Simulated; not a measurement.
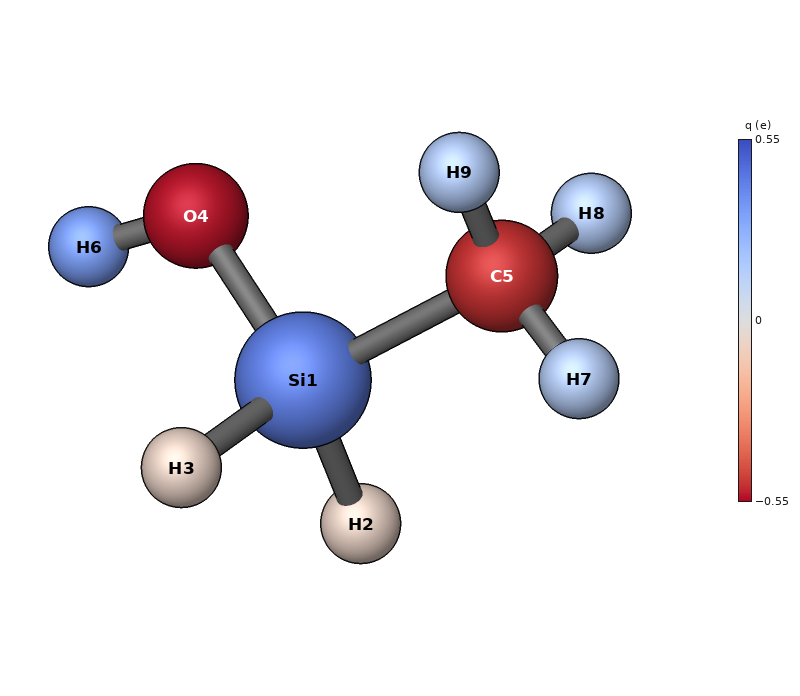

Atoms are coloured by their Mulliken charges. The computed structure is the end point of a PBE0-D4/def2-TZVP optimisation. Level of theory: RKS PBE0-D4/def2-TZVP.

Q: Which atom carries the highest charge (most positive or least negative)?

A: Si1 (0.41 e).

Q: And the lowest?

A: O4 (−0.53 e).

Give the Mulliken charges atom by atom.

```
atom  value (e)
 Si1       0.41
  H2      −0.06
  H3      −0.06
  O4      −0.53
  C5      −0.50
  H6       0.32
  H7       0.14
  H8       0.14
  H9       0.14
```

Mulliken values depend strongly on the basis set and can even reverse the polarity of a bond.

The PBE0-D4/def2-TZVP vibrational analysis behind this (9 atoms in its input) took 83 s on 4 threads of AMD EPYC. The host was shared with other jobs. The program was a development build.
